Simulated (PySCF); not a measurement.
# C2H9InSe (In(SeMe2)H3): what the fields show

```json
{"atom": "In", "x (Å)": "0.5662", "y (Å)": "0.8099", "z (Å)": "-2.0303"}
{"atom": "Se", "x (Å)": "0.4901", "y (Å)": "0.6798", "z (Å)": "0.8206"}
{"atom": "C", "x (Å)": "0.9531", "y (Å)": "-1.1982", "z (Å)": "0.9682"}
{"atom": "C", "x (Å)": "-1.4340", "y (Å)": "0.4856", "z (Å)": "0.9635"}
{"atom": "H", "x (Å)": "0.4388", "y (Å)": "-1.7659", "z (Å)": "0.1813"}
{"atom": "H", "x (Å)": "0.6839", "y (Å)": "-1.5688", "z (Å)": "1.9660"}
{"atom": "H", "x (Å)": "2.0392", "y (Å)": "-1.2728", "z (Å)": "0.8259"}
{"atom": "H", "x (Å)": "-1.7939", "y (Å)": "-0.2058", "z (Å)": "0.1897"}
{"atom": "H", "x (Å)": "-1.6976", "y (Å)": "0.1268", "z (Å)": "1.9671"}
{"atom": "H", "x (Å)": "-1.8693", "y (Å)": "1.4798", "z (Å)": "0.7982"}
{"atom": "H", "x (Å)": "2.2899", "y (Å)": "0.7542", "z (Å)": "-2.2488"}
{"atom": "H", "x (Å)": "-0.2998", "y (Å)": "2.3079", "z (Å)": "-2.2101"}
{"atom": "H", "x (Å)": "-0.3360", "y (Å)": "-0.6845", "z (Å)": "-2.1690"}
```

Geometry: PBE0-D3(BJ)/def2-SVP; core potentials replace the inner electrons of In.

Method: CAM-B3LYP/def2-SVPD, SCF density, gas phase, scalar-relativistic core potentials on the heavy atoms (PySCF 2.14.0).

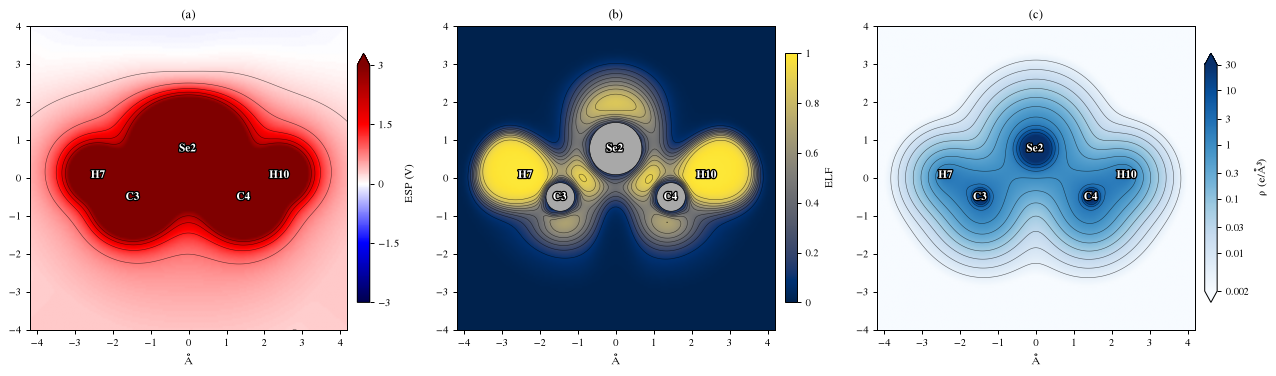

Figure 1. (a) molecular electrostatic potential; (b) ELF; (c) electron density on the plane of atoms C3, Se2 and C4. Grey discs cover the atomic cores in the ELF map.

**Read the bonding off the picture.**

The plane passes through Se, C and H nuclei. C–Se (1.94 Å): the density is about 1 e/Å³ at the midpoint; the ELF peaks at about 0.90 between the atoms; localised, covalent bonding. C–H (1.10 Å): the density is about 1.9 e/Å³ at the midpoint; the ELF climbs to about 1 towards the hydrogen, as it does in any bond to H: an ordinary covalent bond to hydrogen. The ELF also peaks beside Se2, away from the bonds: lone-pair regions. The potential has no marked negative region in this plane.

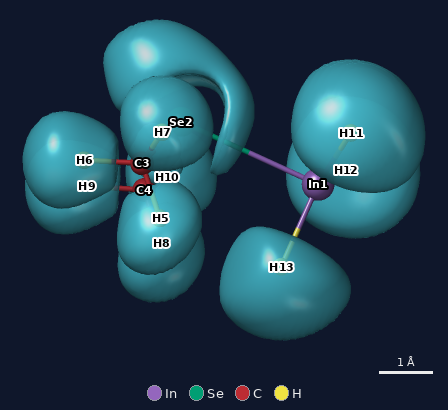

Figure 2. Isosurface of the ELF at 0.75 (cyan), seen from one side. Core shells and regions of very low density are left out.

**What do the ELF domains correspond to?**

At this value the surface marks out two regions between bonded C–Se atoms (shared pairs), nine regions around hydrogen nuclei and one lobe on Se, pointing away from the bonds (lone pairs). Profiles from the grid: In–Se (2.85 Å): the ELF peaks at about 0.90 in the valence shell of Se, 1.1 Å from its nucleus, and drops to about 0.10 between the two atoms.

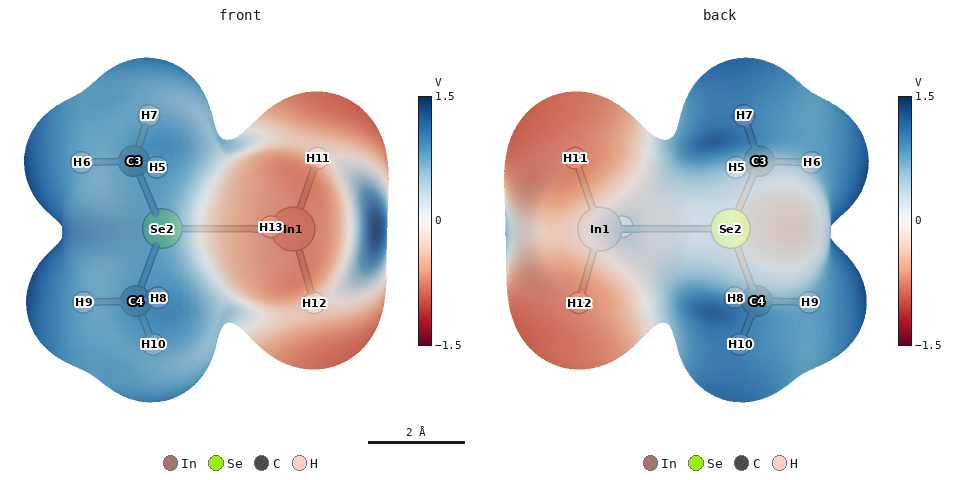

Figure 3. The molecular electrostatic potential painted on the density surface at 0.002 e/bohr³, seen from the front and from behind; the colour scale runs from red (negative) to blue (positive).

**Describe the electrostatic potential map.**

The most negative region (about −0.9 V) lies over H11 and H12, the most positive (about +1.3 V) over In1, Se2, H6 and H9.

Time and hardware: the TDDFT CAM-B3LYP/def2-SVPD run behind this (13 atoms in its input) took 2.6 min of wall time on one thread of Arm Neoverse V2, with a peak memory of 1.1 GiB. The host was shared with other jobs.
